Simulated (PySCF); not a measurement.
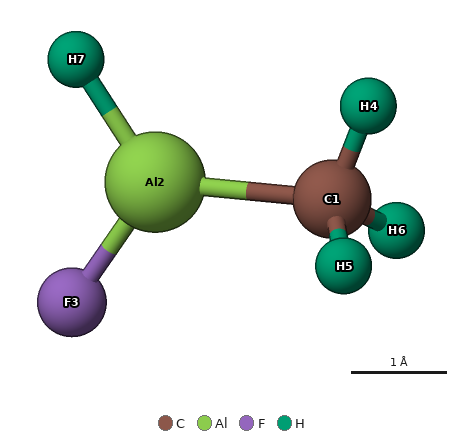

*The input geometry (ball-and-stick view, seen at a tilt; atoms are numbered from 1 in the order of the input). Sticks mark near contacts.*

Bond lengths as drawn: Al–C 1.96 Å, Al–F 1.64 Å, Al–H 1.54 Å and C–H 1.08 to 1.11 Å.

# CH$_{4}$AlF: geometry relaxation

System: CH$_{4}$AlF, SMILES [CH3][AlH][F].
Method: PBE0-D3(BJ)/def2-SVP geometry optimisation, gas phase (PySCF 2.14.0).

**The input**
```
{"job": {"xc": "PBE0", "basis": "def2-SVP", "d3": "d3bj", "grid": 1, "shake": 0.01, "kind": "geom"}, "charge": 0, "multiplicity": 1}
C     -0.903740    -0.076790     0.095160
Al     1.037530     0.097550    -0.107180
F      2.017260    -1.186110    -0.400670
H     -1.357810     0.921050     0.272380
H     -1.399590    -0.479810    -0.813370
H     -1.210270    -0.703750     0.918290
H      1.850560     1.398760    -0.014530
```

The first line tells a small driver script what to run in PySCF; the rest is the geometry in Å.

Launched with:
```bash
OMP_NUM_THREADS=1 python <driver script> task.json out
```

**Output**
```
step   0  E = -382.40707203  max force = 0.018389
step   1  E = -382.40915240  max force = 0.004711
step   2  E = -382.40936582  max force = 0.002078
step   3  E = -382.40943054  max force = 0.000870
step   4  E = -382.40944193  max force = 0.000478
step   5  E = -382.40945530  max force = 0.000357
optimisation converged
```

**Trajectory as extended XYZ (Å, eV, eV/Å), 6 frames, from step=0 to step=5**
```
7
Properties=species:S:1:pos:R:3:forces:R:3 step=0 energy=-10405.82645
C    -0.9037   -0.0768    0.0952    0.0714   0.7117  -0.8154
Al    1.0375    0.0975   -0.1072   -0.9456   0.1989   0.1647
F     2.0173   -1.1861   -0.4007    0.4074  -0.8906  -0.1815
H    -1.3578    0.9211    0.2724    0.1541  -0.1774  -0.0334
H    -1.3996   -0.4798   -0.8134    0.2011   0.0234   0.1708
H    -1.2103   -0.7037    0.9183   -0.1287  -0.5548   0.6309
H     1.8506    1.3988   -0.0145    0.2404   0.6889   0.0640
7
Properties=species:S:1:pos:R:3:forces:R:3 step=1 energy=-10405.88306
C    -0.8891   -0.0897    0.0605   -0.0218  -0.0162   0.2004
Al    1.0281    0.1925   -0.0542    0.0697  -0.2272  -0.0618
F     1.9435   -1.1854   -0.3441   -0.0388   0.2423   0.0518
H    -1.4685    0.8324    0.1960   -0.0321   0.1509   0.0019
H    -1.2482   -0.5728   -0.8596   -0.0395  -0.0883  -0.1067
H    -1.1571   -0.7648    0.8951    0.0911   0.0241  -0.0942
H     1.8261    1.5610    0.0560   -0.0287  -0.0855   0.0087
7
Properties=species:S:1:pos:R:3:forces:R:3 step=2 energy=-10405.88887
C    -0.8989   -0.0863    0.0604   -0.0329  -0.0807  -0.0269
Al    1.0218    0.1623   -0.0641    0.0934   0.0375   0.0041
F     2.0085   -1.1615   -0.3417   -0.1069   0.0374   0.0138
H    -1.4596    0.8520    0.1993    0.0694   0.0035  -0.0112
H    -1.2731   -0.5698   -0.8588   -0.0302  -0.0035   0.0195
H    -1.1618   -0.7587    0.8947    0.0080  -0.0128  -0.0071
H     1.7981    1.5353    0.0599   -0.0009   0.0186   0.0076
7
Properties=species:S:1:pos:R:3:forces:R:3 step=3 energy=-10405.89063
C    -0.8960   -0.0908    0.0587   -0.0354  -0.0144  -0.0447
Al    1.0224    0.1750   -0.0640    0.0214  -0.0103   0.0037
F     1.9857   -1.1634   -0.3403   -0.0106   0.0163   0.0008
H    -1.4554    0.8479    0.1988    0.0244  -0.0096  -0.0020
H    -1.2724   -0.5759   -0.8592   -0.0056   0.0131   0.0282
H    -1.1525   -0.7648    0.8932    0.0074  -0.0057   0.0090
H     1.8031    1.5452    0.0625   -0.0016   0.0106   0.0050
7
Properties=species:S:1:pos:R:3:forces:R:3 step=4 energy=-10405.89094
C    -0.8962   -0.0940    0.0572   -0.0041  -0.0123  -0.0246
Al    1.0223    0.1765   -0.0651    0.0005   0.0013   0.0039
F     1.9886   -1.1587   -0.3413    0.0064  -0.0008  -0.0037
H    -1.4521    0.8458    0.1989    0.0031   0.0033   0.0053
H    -1.2770   -0.5782   -0.8584   -0.0053   0.0028   0.0076
H    -1.1495   -0.7674    0.8933    0.0038   0.0003   0.0073
H     1.7988    1.5492    0.0650   -0.0045   0.0054   0.0042
7
Properties=species:S:1:pos:R:3:forces:R:3 step=5 energy=-10405.89131
C    -0.8962   -0.1001    0.0548    0.0184  -0.0013  -0.0012
Al    1.0217    0.1786   -0.0674   -0.0132   0.0118   0.0016
F     1.9979   -1.1485   -0.3449    0.0139  -0.0121  -0.0070
H    -1.4481    0.8415    0.2004   -0.0110   0.0029   0.0069
H    -1.2843   -0.5834   -0.8574   -0.0013  -0.0046  -0.0056
H    -1.1438   -0.7719    0.8940   -0.0017   0.0031   0.0024
H     1.7877    1.5570    0.0701   -0.0051   0.0001   0.0029
```

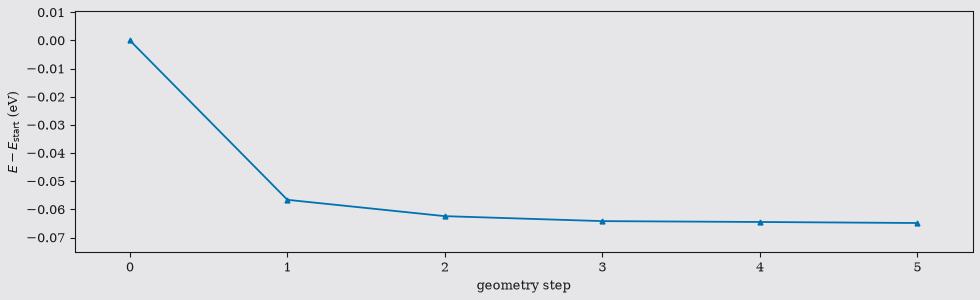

*Progress of the relaxation, step by step (steps are counted from 0).*

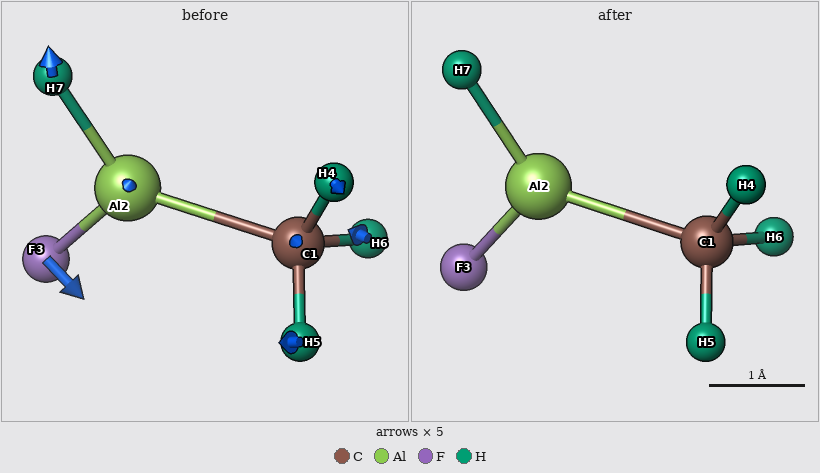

*Before (left) and after (right) the relaxation, at one scale (ball-and-stick view, seen at a tilt). The blue arrows give the displacements, magnified 5 times.*

Over 5 geometry steps the energy falls by 0.065 eV. The largest force component goes from 0.95 to 0.018 eV/Å. The largest move after the best rigid fit is that of F3, 0.12 Å. By element the largest moves are F 0.12 Å, H 0.07 Å, Al 0.03 Å, C 0.03 Å. Among the contacts that change: Al2–H7 1.537 → 1.583 Å, Al2–F3 1.641 → 1.671 Å, C1–H6 1.079 → 1.103 Å, C1–Al2 1.960 → 1.942 Å. Among the angles that change: C1–Al2–F3 122.7° → 118.3°, F3–Al2–H7 110.9° → 115.0°, Al2–C1–H6 114.3° → 110.9°. (Atoms are counted from 1 in the order of the input.)

**Key numbers**

- outcome: converged
- total energy: −382.409455 hartree
- dipole moment: 1.83 D
- point group: Cs
- hardware: 1 CPU thread, shared host
- wall time: 20 s
- peak memory: 0.3 GiB

Hardware: one thread of Intel Xeon at 2.5 GHz. The machine was shared with other jobs.
